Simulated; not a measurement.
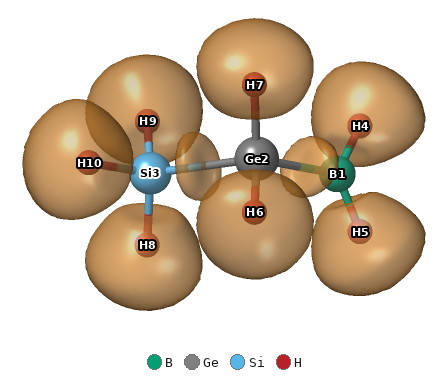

Figure 1: BGeH7Si (SMILES [BH2][GeH2][SiH3]). Isosurface of the ELF at 0.85 (orange), seen from one side. Only the valence region is drawn (cores and ρ < 0.01 e/Å³ removed).

Geometry: B3LYP-D3(BJ)/def2-SVP.

Theory: isolated molecule in a Gaussian basis; Kohn-Sham density functional theory, functional PBE0.

Input

```
crystal:
  periodic: [false, false, false]
  atoms:
    - symbol: B
      position_ang: [-0.591377, -0.539074, -3.453171]
    - symbol: Ge
      position_ang: [0.348589, 0.609721, -2.038007]
    - symbol: Si
      position_ang: [-1.349381, 2.019378, -1.064668]
    - symbol: H
      position_ang: [-0.718635, -0.136209, -4.581678]
    - symbol: H
      position_ang: [-1.097993, -1.589787, -3.150950]
    - symbol: H
      position_ang: [0.973929, -0.201313, -0.879994]
    - symbol: H
      position_ang: [1.435250, 1.549413, -2.608989]
    - symbol: H
      position_ang: [-2.414086, 1.183878, -0.435732]
    - symbol: H
      position_ang: [-1.973144, 2.875029, -2.116333]
    - symbol: H
      position_ang: [-0.744605, 2.898406, -0.021532]
basis:
  gaussian:
    orbitals: def2-TZVPD
hamiltonian:
  xc: pbe0
output: {forces: true, orbitals: {seedname: orbitals}}
```

Launched as:

```sh
dft run input.yaml --threads 2 --pin off --max-ram 4350MiB --events-out events.jsonl --progress --plain --runs-dir runs
```

Question: Describe the localisation domains.

Answer: The surface consists of one region between bonded B–Ge atoms (shared pairs), one region between bonded Ge–Si atoms (shared pairs) and seven regions around hydrogen nuclei.

Values along some short contacts:
Ge–B (2.05 Å): the ELF peaks at about 0.95 between the atoms; a covalent bond. Si–Ge (2.41 Å): the ELF peaks at about 0.95 between the atoms (a shared electron pair).

Timing: the run behind this (10 atoms in its input) took 3.6 s of wall time on 2 threads of Intel Xeon 6975P-C (Granite Rapids). The host was shared, and the program was a development build.
